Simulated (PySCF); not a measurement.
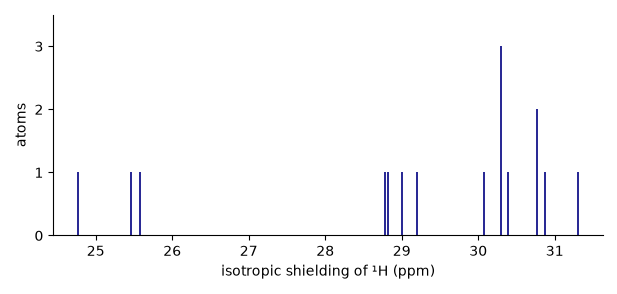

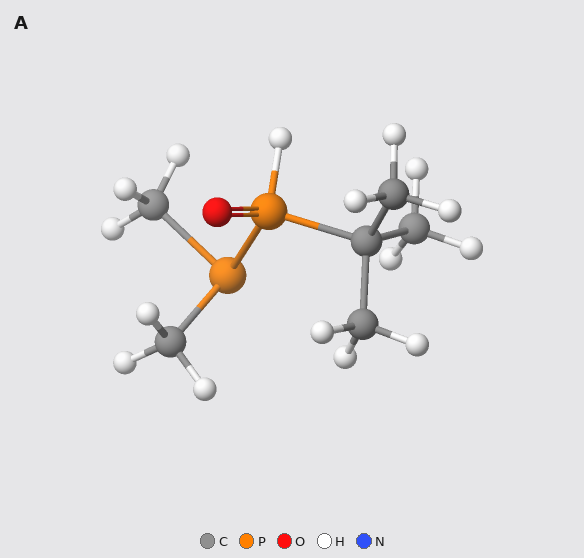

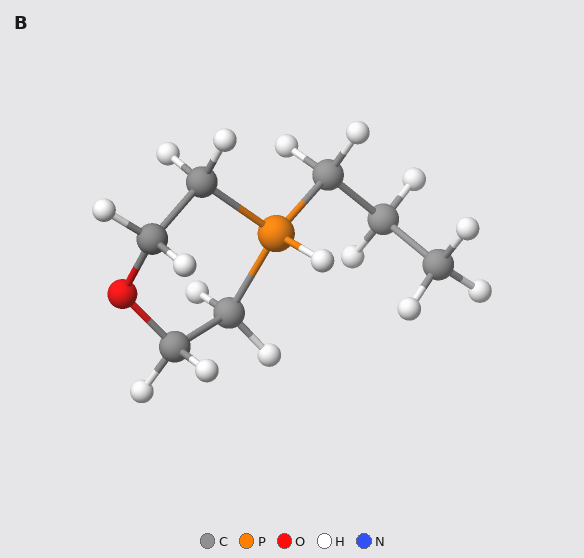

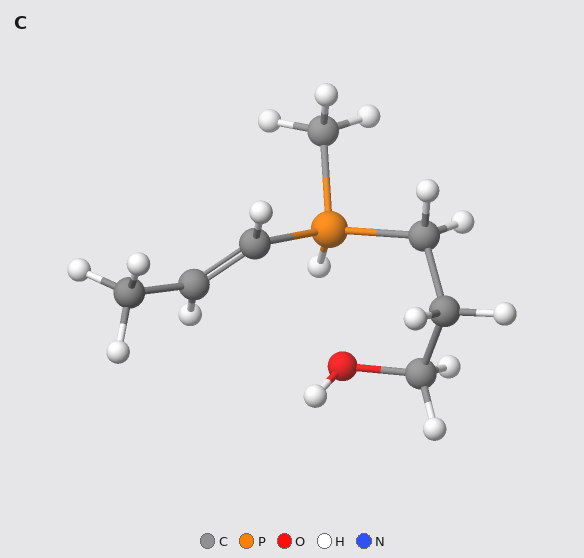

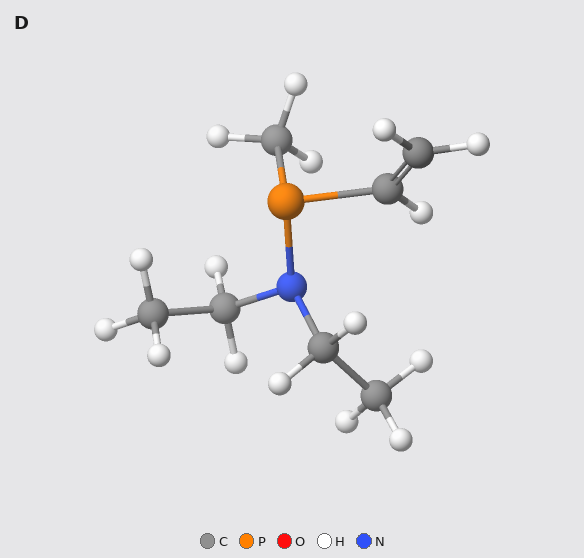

The sticks are computed shieldings of one of the molecules, for one fixed geometry (GFN2-xTB) with near-equal lines merged to their mean. Low shielding means a high chemical shift. Method: GIAO PBE0/pcSseg-1 NMR shielding, non-relativistic, gas phase (PySCF 2.14.0).

**Match the spectrum to a structure.**

D, `C=CP(C)N(CC)CC`. Its 16 H atoms give lines at 24.77, 25.47, 25.58, 28.78, 28.83, 29.01, 29.19, 30.08, 30.30 (3 atoms), 30.39, 30.77 (2 atoms), 30.87, 31.30 ppm.

The geometry is semi-empirical. Around P such bond lengths and angles can be off by a tenth of an ångström or more and by several degrees, and values that hang on the shape move with them.

Time and hardware: 4 timed runs behind this (PBE0/pcSseg-1 NMR shielding; inputs of 25 atoms) took 2.3 to 3.2 min of wall time each, on one thread (processor not recorded).
